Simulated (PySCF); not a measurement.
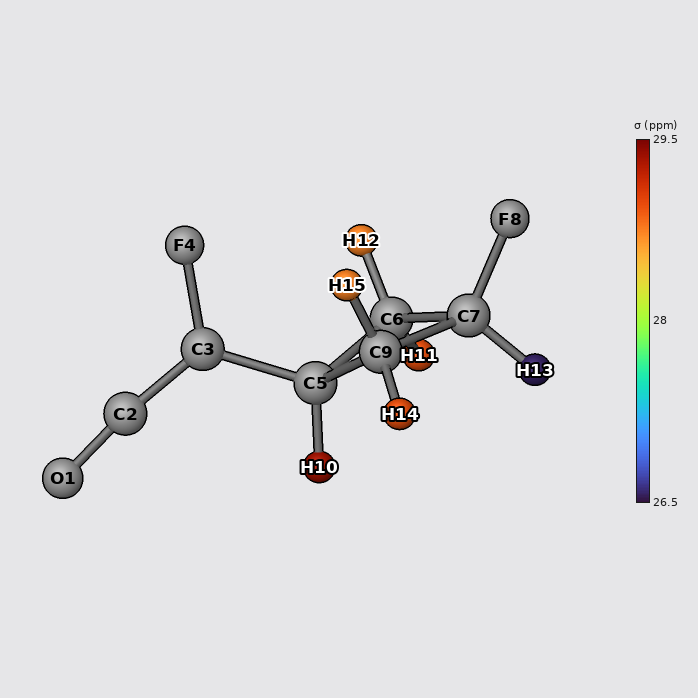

Atoms are coloured by their isotropic NMR shieldings (H only, the others grey). Geometry: an end point of a reaction path computed with GFN2-xTB. Level of theory: GIAO PBE0/pcSseg-1 NMR shielding, non-relativistic, gas phase (PySCF 2.14.0).

### Which H atom is the most shielded (lowest chemical shift)?

H10 (29.33 ppm).

### Which H atom is the least shielded (highest chemical shift)?

H13 (26.58 ppm).

### How wide is the range of H shifts?

2.75 ppm.

List the isotropic NMR shieldings of the H atoms.

| atom | σ (ppm) |
| --- | --- |
| H10 | 29.33 |
| H11 | 28.95 |
| H12 | 28.73 |
| H13 | 26.58 |
| H14 | 28.95 |
| H15 | 28.74 |

The PBE0/pcSseg-1 NMR shielding run behind this (15 atoms in its input) took 25 s on one thread of Intel Xeon Platinum 8488C, with a peak memory of 0.82 GiB. The host was shared with other jobs, which can slow a run.
